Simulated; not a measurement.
# CH2B2F2O (SMILES FB1COB1F): what the fields show

The calculation's input:

```
crystal:
  periodic: [false, false, false]
  atoms:
    - {symbol: F, position_ang: [-1.847369, -0.661720, 1.113717]}
    - {symbol: B, position_ang: [-0.841027, -0.166691, 0.443552]}
    - {symbol: C, position_ang: [0.586293, -0.754808, 0.075853]}
    - {symbol: O, position_ang: [0.934005, 0.488253, -0.640109]}
    - {symbol: B, position_ang: [-0.229794, 1.174650, -0.434111]}
    - {symbol: F, position_ang: [-0.434263, 2.388716, -0.892040]}
    - {symbol: H, position_ang: [0.628558, -1.602547, -0.613309]}
    - {symbol: H, position_ang: [1.295797, -0.922954, 0.890546]}
basis:
  gaussian: {orbitals: def2-TZVPP}
hamiltonian: {xc: pbe0, dispersion: d4}
output: {orbitals: {seedname: orbitals}}
```

Command:

```sh
dft run in.yaml --threads 2 --pin off --events-out ev --progress --plain --max-ram 4352MiB
```

Geometry: PBE0-D4/def2-TZVP.

The calculation used an electronic-structure code, RKS PBE0-D4/def2-TZVPP.

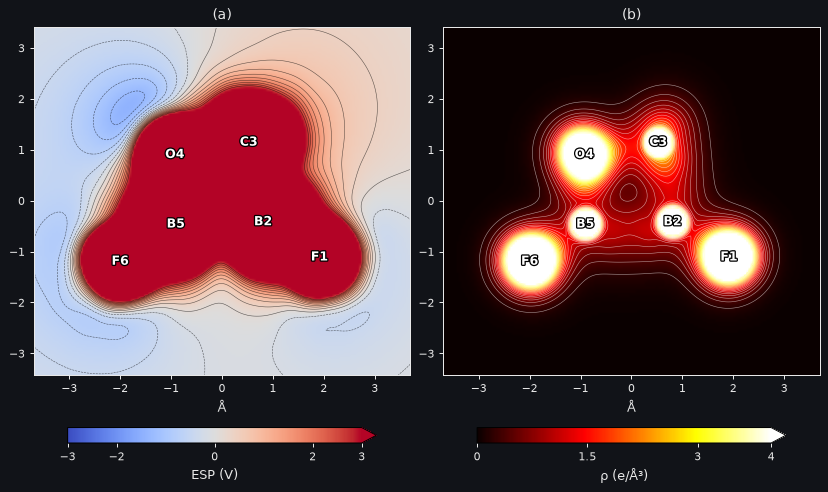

Figure 1. (a) molecular electrostatic potential; (b) electron density on the plane of atoms F1, B2 and C3.

### Describe what can be read from this map.

- The section cuts through F, B, C and O sites.
- B–F (1.31 Å): ρ at the midpoint is about 2.3 e/Å³.
- B–O (1.37 Å): ρ at the midpoint is about 2.1 e/Å³.
- C–O (1.48 Å): ρ at the midpoint is about 1.8 e/Å³, with its minimum of 1.5 e/Å³ about 0.6 Å from C.
- C–B (1.59 Å): the density is about 1.4 e/Å³ at the midpoint.
- B–B (1.72 Å): ρ at the midpoint is about 1 e/Å³.
- In this plane, outside the dense part of the molecule, the potential is most negative (−1.4 V) near O4.

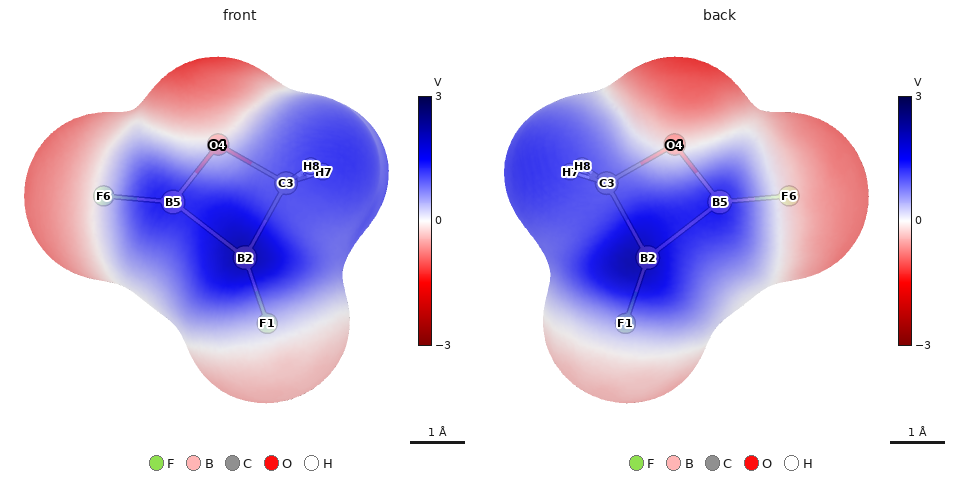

Figure 2. The molecular electrostatic potential painted on the density surface at 0.002 e/bohr³, seen from the front and from behind; the colour scale runs from red (negative) to blue (positive).

### Which sites attract a positive test charge, and which a negative one?

A positive charge is drawn to the negative regions and a negative charge to the positive ones. The most negative region (about −1.2 V) lies over O4, the most positive (about +2.1 V) over B2. O4 is a likely acceptor of a hydrogen bond.

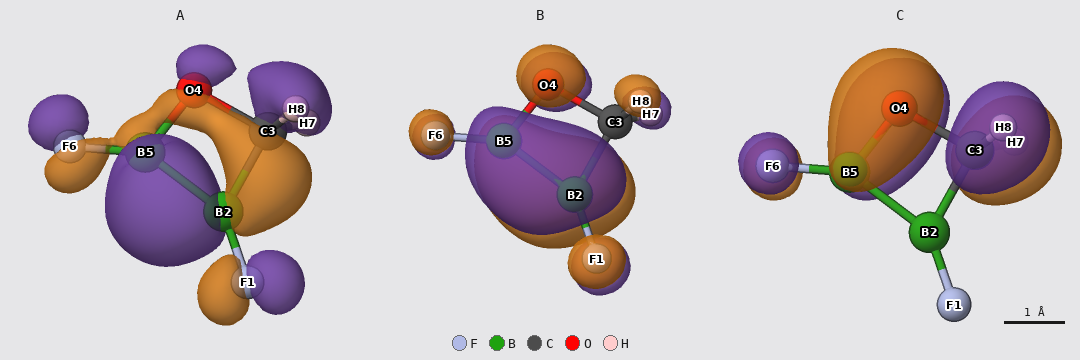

Figure 3. Three frontier orbitals at ±0.1 Å⁻³ᐟ² (orange and purple are the two phases), in no order.

### Which picture is the HOMO−1, the HOMO and the LUMO?

C is the HOMO−1 (−9.47 eV). It lies mainly on O4 (about 55 %), C3 (about 15 %), B5 (about 10 %), H7 (about 10 %) and H8 (about 10 %). A is the HOMO (−8.22 eV). It lies mainly on B2 (about 30 %), B5 (about 25 %), C3 (about 15 %), F1 (about 10 %) and F6 (about 5 %). B is the LUMO (−2.13 eV). By Hirshfeld shares it lies mainly on B2 (about 45 %), B5 (about 25 %), O4 (about 10 %) and F1 (about 10 %).

### What is the HOMO–LUMO gap?

6.09 eV between the orbital energies.

Timing: the PBE0-D4/def2-TZVPP single point behind this (8 atoms in its input) needed 2.1 s (wall time) on 2 threads of Intel Xeon Platinum 8488C. The host was shared, and the program was a development build.
